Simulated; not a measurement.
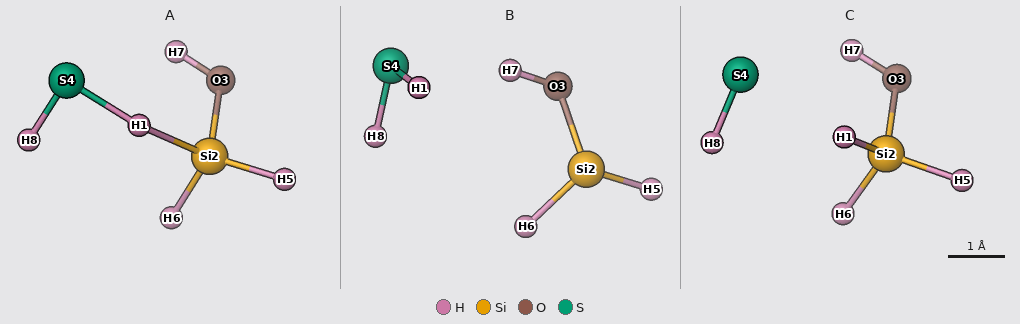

Three geometries of SiH5SO (multiplicity 2): a saddle point and the two minima that it joins, in shuffled order. Style: ball-and-stick. Shown at a tilt. Sticks join atoms that are closer than about 1.2 times the sum of their covalent radii (a little more with hydrogen).

Stationary points at PBE0-D4/def2-TZVP, single-point energies with CCSD(T)/CBS, r2SCAN0-D4, CCSD(T), PBE-D4, wB97M-V, CAM-B3LYP-D4 (def2-TZVPP where no basis is named). The energies are electronic, without zero-point or thermal terms, and both ends are the minima reached downhill from the saddle, with any fragments still in contact. CCSD(T)/CBS stands for a frozen-core estimate: MP2 correlation extrapolated from def2-TZVPP and def2-QZVPP, CCSD(T) minus MP2 from the smaller set.

### Identify the saddle point and describe the reaction.

Frame A is the saddle point. Counted by bonded pieces, C holds SH + SiH₄O and B holds H₂S + SiH₃O. From C over the saddle to B, a bond forms: H1–S4 (2.19 → 1.53 → 1.34 Å). A bond breaks: H1–Si2 (1.52 → 1.81 → 3.96 Å). The saddle has one imaginary mode, 486i cm⁻¹. With CCSD(T)/CBS the barrier is 6.0 kcal/mol from C and 6.8 kcal/mol from B, and B lies 0.8 kcal/mol below C.

| level | barrier from C (kcal/mol) | barrier from B (kcal/mol) | B less C (kcal/mol) |
| --- | --- | --- | --- |
| CCSD(T)/CBS | 6.0 | 6.8 | −0.8 |
| r2SCAN0-D4 | 3.9 | 4.6 | −0.7 |
| CCSD(T) | 7.0 | 7.9 | −0.8 |
| PBE-D4 | 0.0 | 2.0 | −2.0 |
| wB97M-V | 6.6 | 6.5 | 0.1 |
| CAM-B3LYP-D4 | 5.8 | 6.1 | −0.3 |

Against CCSD(T)/CBS, CAM-B3LYP-D4 comes closest on the barrier from C (−0.2 kcal/mol) and PBE-D4 misses most (−6.0 kcal/mol).

Wall times with 8 atoms in the input, where recorded: PBE-D4/def2-TZVPP (3 runs), 1.2 to 1.9 s each; CAM-B3LYP-D4/def2-TZVPP (3 runs), 1.6 to 3.3 s each; r2SCAN0-D4/def2-TZVPP (3 runs), 2.3 to 4 s each; wB97M-V/def2-TZVPP (3 runs), 3.8 to 11 s each; CCSD(T)/def2-TZVPP (3 runs), 29 to 37 s each; PBE0-D4/def2-TZVP vibrational analysis (3 runs), 34 to 40 s each. They ran on 4 threads (processor not recorded). Each time covers all that its run computed. The program was a development build.
